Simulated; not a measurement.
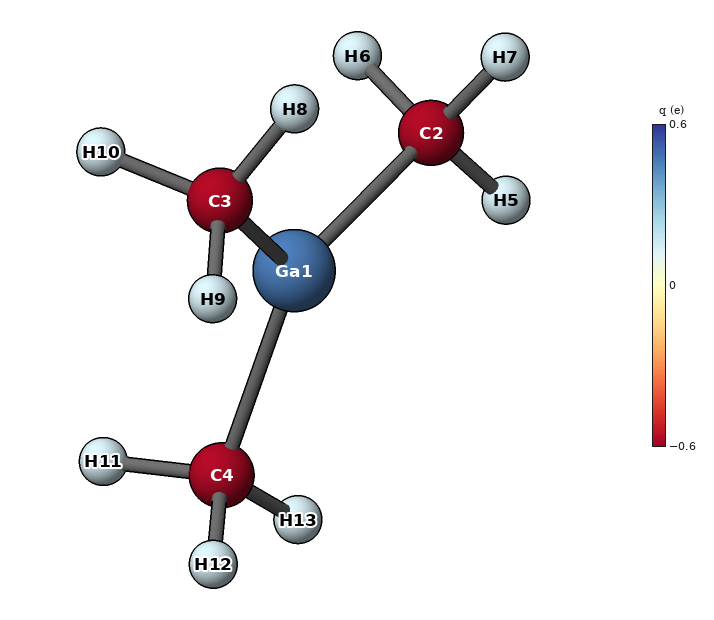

Atoms are coloured by their Mulliken charges. The computed geometry is a stationary point of PBE0-D4/def2-TZVP, a saddle point of order 1. Properties computed with RKS PBE0-D4/def2-TZVP.

Give the Mulliken charges atom by atom.

```json
{"atom": "Ga1", "value (e)": "0.46"}
{"atom": "C2", "value (e)": "−0.57"}
{"atom": "C3", "value (e)": "−0.57"}
{"atom": "C4", "value (e)": "−0.57"}
{"atom": "H5", "value (e)": "0.14"}
{"atom": "H6", "value (e)": "0.14"}
{"atom": "H7", "value (e)": "0.14"}
{"atom": "H8", "value (e)": "0.14"}
{"atom": "H9", "value (e)": "0.14"}
{"atom": "H10", "value (e)": "0.14"}
{"atom": "H11", "value (e)": "0.14"}
{"atom": "H12", "value (e)": "0.14"}
{"atom": "H13", "value (e)": "0.14"}
```

Mulliken values depend strongly on the basis set and can even reverse the polarity of a bond.

Cost: the PBE0-D4/def2-TZVP vibrational analysis behind this (13 atoms in its input) took 1.7 min on one NVIDIA H100 GPU, with 4 threads of AMD EPYC 7R13. The host and GPU were shared, so the time is rough. The program was a development build.
